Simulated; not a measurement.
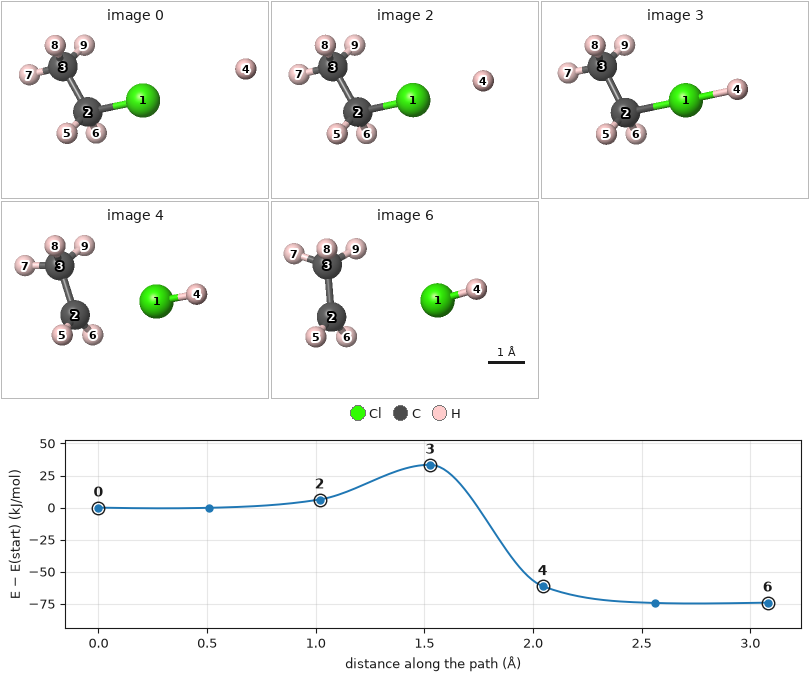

A search for the minimum-energy path of C$_{2}$H$_{6}$Cl (multiplicity 2), made up at the start of C2H5Cl and H by the nudged elastic band. Images are numbered from 0 (start) to 6 (end). The picture is a ball-and-stick view, seen at a tilt.

Theory: UKS PBE0-D4/def2-SVP. Settings: 5 movable images; climbing image.

What happens along the path, and what is the barrier?

Forward barrier 33.4 kJ/mol, backward barrier 107.4 kJ/mol, with image 3 at the top; the reaction energy is −74.0 kJ/mol. Breaking: Cl1–C2 (1.79 → 1.96 at the top → 3.41 Å). Forming: Cl1–H4 (3.40 → 1.68 at the top → 1.28 Å). The band converged in 14 iterations. The largest component of the band force went from 1.5 to 0.018 eV/Å. The climbing image converged on the top of the path. The largest force component is 0.32 eV/Å at the start and 0.36 eV/Å at the end; unless such forces sit on atoms held in place, that end is no minimum, and the barrier measured from it can be far off.

Limits of the set-up: the start holds two separate molecules, 3.4 Å apart at their closest, whose relative position is a soft coordinate.

Cost: 92 s on 4 threads of Arm Neoverse V2, on a shared host.
